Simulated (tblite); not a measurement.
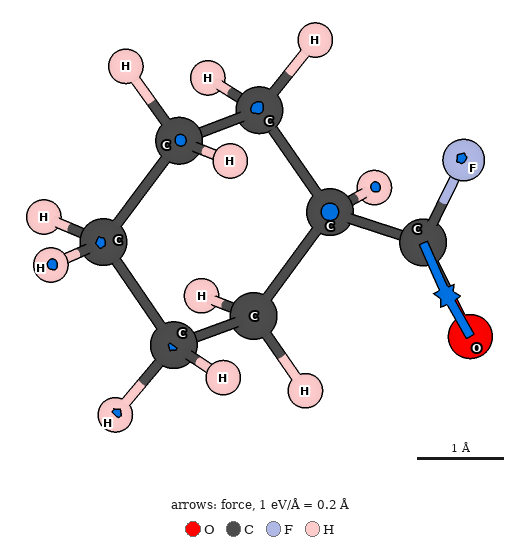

Starting geometry of C$_{7}$H$_{11}$FO with the computed forces as blue arrows. The picture is a ball-and-stick view, seen at a tilt.

Method: tblite 0.8.0, GFN2-xTB geometry optimisation, gas phase. 

### Is this structure relaxed? If not, where do the atoms go?

It isn't relaxed: the largest force vector, on a C atom, is 4.18 eV/Å. The final displacements have little in common with the starting forces (cosine between the two patterns 0.15). The largest move after the best rigid fit is that of the O atom, 0.62 Å. By element the largest moves are O 0.62 Å, F 0.55 Å, H 0.13 Å, C 0.09 Å. Among the contacts that change: C–O 1.236 → 1.179 Å, C–F 1.347 → 1.373 Å, C–C 1.513 → 1.495 Å, C–H 1.081 → 1.098 Å. Bond angles that change, for instance: F–C–C 118.7° → 110.4°, O–C–C 126.0° → 131.2°, O–C–F 115.2° → 118.3°. Among other motions, torsion angles change about C–C by about 30°. The energy falls by 22.5 kJ/mol in 75 geometry steps.
